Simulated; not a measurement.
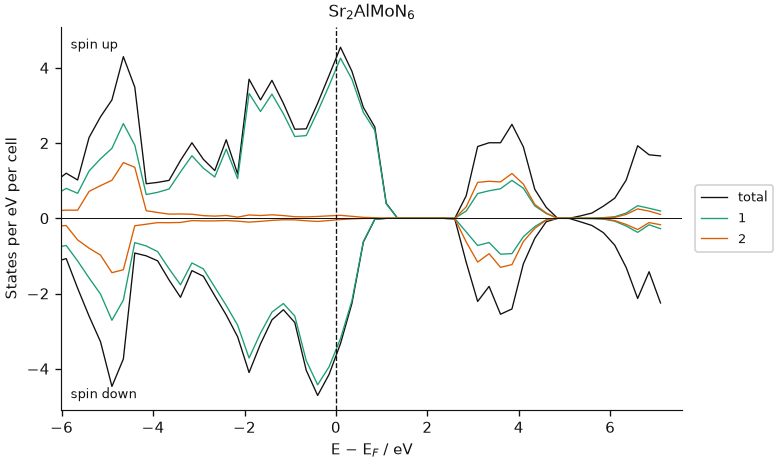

Density of states. Energies are counted from the Fermi level. The partial curves are projected on Löwdin-orthogonalised atomic shells. Spin-down states are drawn negative.

The material is Sr2AlMoN6, space group P1, 10 atoms in the cell, a cell with substituted atoms.

Method: DFT with PBE, PAW plane waves, Ueff = 0.72 eV on Mo d; intersite V = 1.16 eV between Mo d and N p, spin-polarised, 4×4×5 k mesh, 420 eV cutoff, Fermi-Dirac smearing of 0.1 eV.

Q: The numbered curves are projections. Which is which? The candidates: Mo, N.

A: 1 is N; 2 is Mo.

Q: What is the density of states at the Fermi level?

A: It is a metal. The density of states at the Fermi level is about 7.9 per eV and cell (mean within 0.25 eV), or 0.79 per atom.

The structure was built from a prototype or by substitution, so it need not be a known phase. The atoms aren't at rest in this cell (largest force 4.0 eV/Å), so the relaxed material can differ. The cell is at 16 GPa in this functional.

Cost: the run behind this (10 atoms in its input) took 1.7 min (wall time) on 2 threads (processor not recorded). The program was a development build.
